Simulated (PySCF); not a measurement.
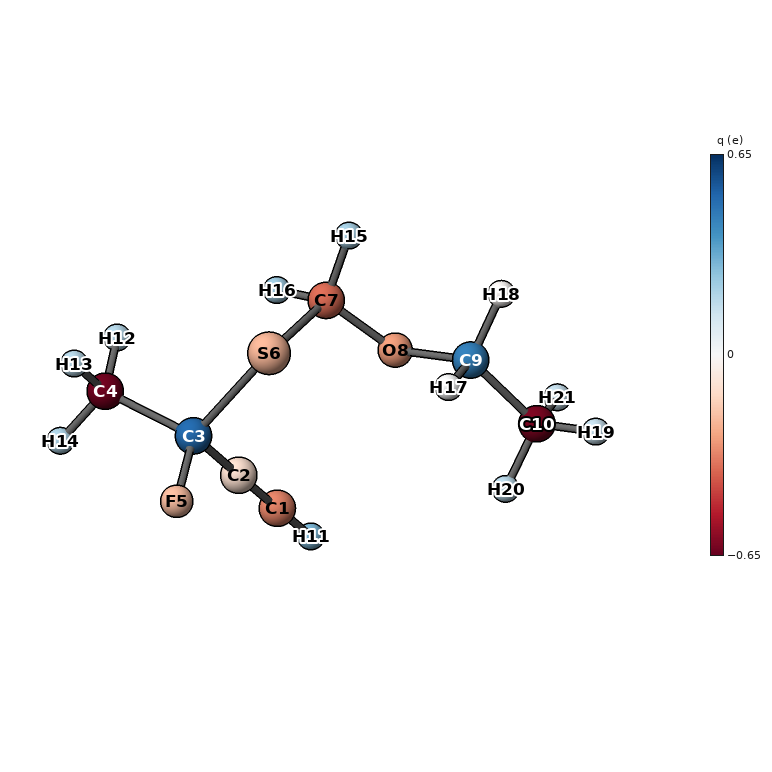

Atoms are coloured by their ESP-fitted charges. The geometry was computed by an optimisation with GFN2-xTB. No frequency run is at hand to confirm it as a minimum. Method: PBE0/pcSseg-1, gas phase (PySCF 2.14.0).

Which atom carries the highest charge (most positive or least negative)?

C3 (0.50 e).

And the lowest?

C4 (−0.63 e).

List the ESP-fitted charges.

```
atom  value (e)
  C1      −0.32
  C2      −0.10
  C3       0.50
  C4      −0.63
  F5      −0.20
  S6      −0.22
  C7      −0.36
  O8      −0.27
  C9       0.44
 C10      −0.61
 H11       0.29
 H12       0.19
 H13       0.18
 H14       0.20
 H15       0.21
 H16       0.23
 H17       0.00
 H18      −0.01
 H19       0.15
 H20       0.17
 H21       0.15
```

The PBE0/pcSseg-1 NMR shielding run behind this (21 atoms in its input) took 51 s of wall time on one thread (processor not recorded).
